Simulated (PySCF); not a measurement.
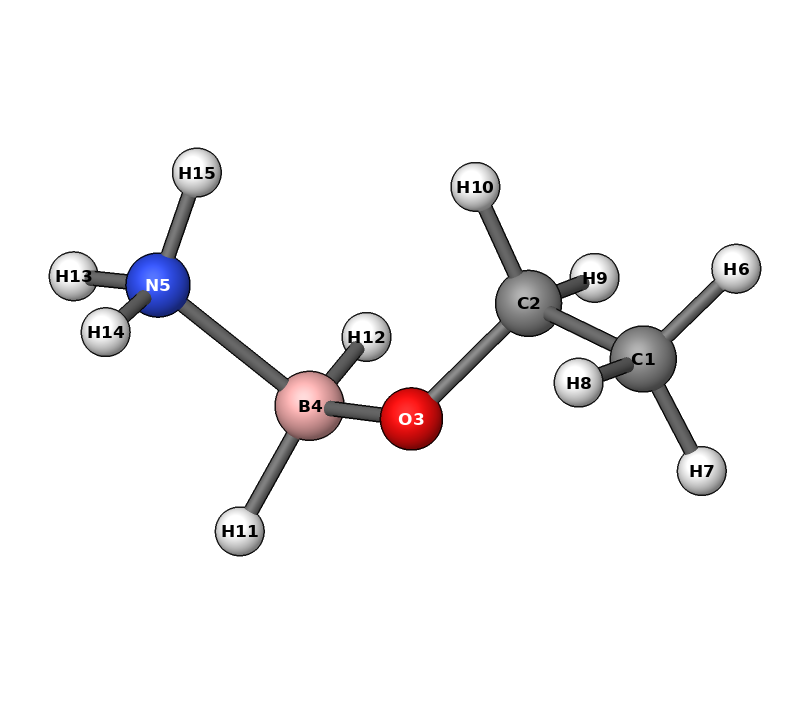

The questions are on Mulliken charges. The computed structure is the end point of a PBE0-D3(BJ)/def2-SVP optimisation. No frequency run is at hand to confirm it as a minimum. Level of theory: PBE0/def2-SVP, gas phase (PySCF 2.14.0).

List the Mulliken charges.

```tsv
atom	value (e)
C1	−0.08
C2	0.15
O3	−0.35
B4	0.00
N5	−0.05
H6	0.03
H7	0.05
H8	0.04
H9	0.02
H10	−0.02
H11	−0.11
H12	−0.14
H13	0.16
H14	0.16
H15	0.15
```

Mulliken values depend strongly on the basis set and can even reverse the polarity of a bond.

Timing: the PBE0/def2-SVP NMR shielding run behind this (15 atoms in its input) needed 10 s on one thread of Arm Neoverse V1, with a peak memory of 0.63 GiB. The host was shared with other jobs, which can slow a run.
